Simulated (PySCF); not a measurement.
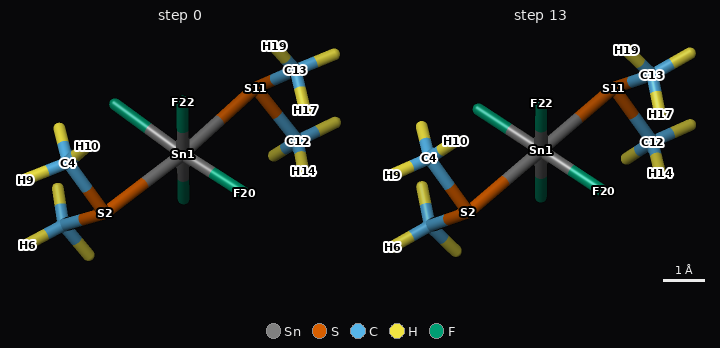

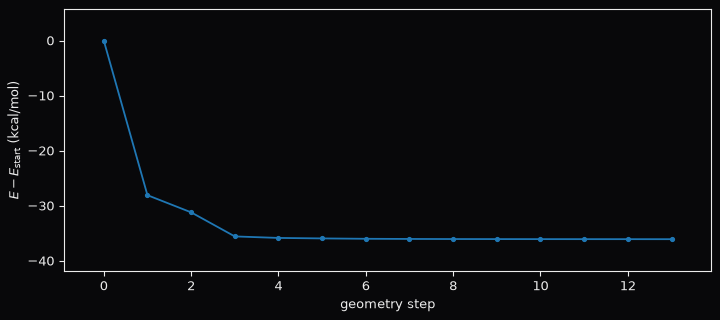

First and last geometry of a relaxation of C$_{4}$H$_{12}$F$_{4}$S$_{2}$Sn, with the history of the run. A stick model, seen from a free direction.

The start comes from GFN2-xTB. Its atoms were then displaced at random by about 0.03 Å.

The calculation used PBE0-D3(BJ)/def2-SVP geometry optimisation, gas phase (PySCF 2.14.0, density-fitted response routines). 

What do the curves and the structures tell?

Answer. It converged. The atom that moves furthest after the best rigid fit is an H atom (0.27 Å). Largest moves by element: H 0.27 Å, F 0.18 Å, C 0.16 Å, Sn 0.10 Å, S 0.09 Å. Some distances before and after: F–Sn 2.214 → 1.971 Å, F–Sn 2.111 → 1.966 Å, C–H 1.187 → 1.098 Å, C–H 1.010 → 1.098 Å. Bond angles that change, for instance: S–C–H 115.2° → 106.1°, H–C–H 105.3° → 112.5°, H–C–H 105.8° → 112.5°. After 13 geometry steps the energy has fallen by 36.1 kcal/mol. Cost: 4.7 min on 2 threads of Intel(R) Xeon(R) 6975P-C (shared host).

| step | E − E(0), kcal/mol |
| --- | --- |
| 0 | 0.00 |
| 1 | -28.09 |
| 2 | -31.20 |
| 3 | -35.58 |
| 4 | -35.85 |
| 5 | -35.94 |
| 6 | -36.01 |
| 7 | -36.04 |
| 8 | -36.06 |
| 9 | -36.06 |
| 10 | -36.07 |
| 11 | -36.07 |
| 12 | -36.08 |
| 13 | -36.08 |
